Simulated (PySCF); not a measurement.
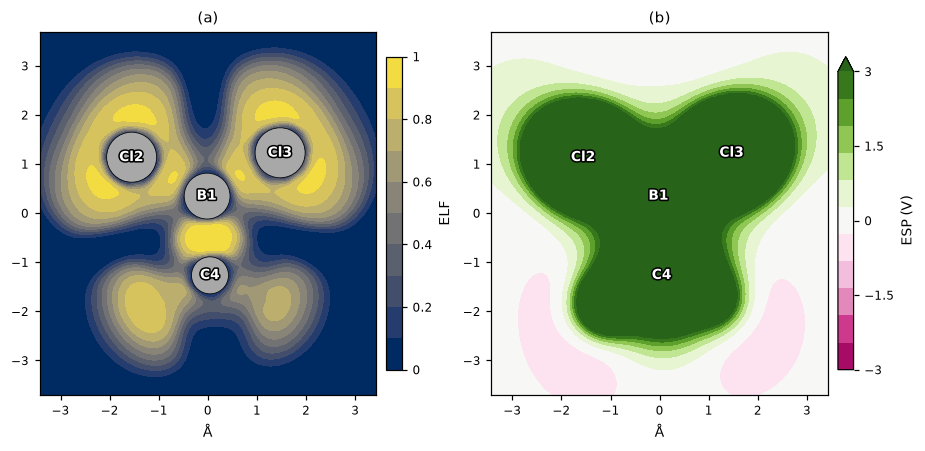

CBCl₂F₃ (BCl2(CF3)). (a) electron localisation function; (b) electrostatic potential on the plane of atoms Cl2, B1 and C4. Grey discs cover the atomic cores in the ELF map.

Geometry: PBE0-D3(BJ)/def2-SVP.

Computed with PySCF, wB97X-D/def2-SVPD, SCF density, gas phase.

Input

```
{"job": {"kind": "uv", "xc": "wB97X-D", "basis": "def2-SVPD", "ip": false, "nstates": 10}, "charge": 0, "multiplicity": 1}
B      0.506818     0.722798     0.071091
Cl     2.212039     0.584581     0.318717
Cl    -0.269432     2.254601    -0.133454
C     -0.388053    -0.616798    -0.037538
F      0.171525    -1.663385     0.569517
F     -0.532541    -0.927430    -1.336889
F     -1.608497    -0.456388     0.479997
```

Command:

```sh
OMP_NUM_THREADS=1 python probes_run.py task.json out
```

**What do the fields say about this system?**

- Atoms in the plane: B, Cl and C.
- C–B (1.61 Å): the ELF peaks at about 1 between the atoms: a covalent bond.
- B–Cl (1.73 Å): the ELF peaks at about 0.90 between the atoms; a shared but strongly polarised pair.
- The ELF also peaks beside F5, Cl2 and Cl3, away from the bonds: lone-pair regions.
- Outside the dense part of the molecule the potential is most negative (−0.4 V) near F5, which lies off the plane.

Timing: the TDDFT wB97X-D/def2-SVPD run behind this (7 atoms in its input) took 54 s (wall time) on one thread of Intel Xeon at 2.5 GHz, with a peak memory of 0.73 GiB. The host was shared with other jobs, which can slow a run.
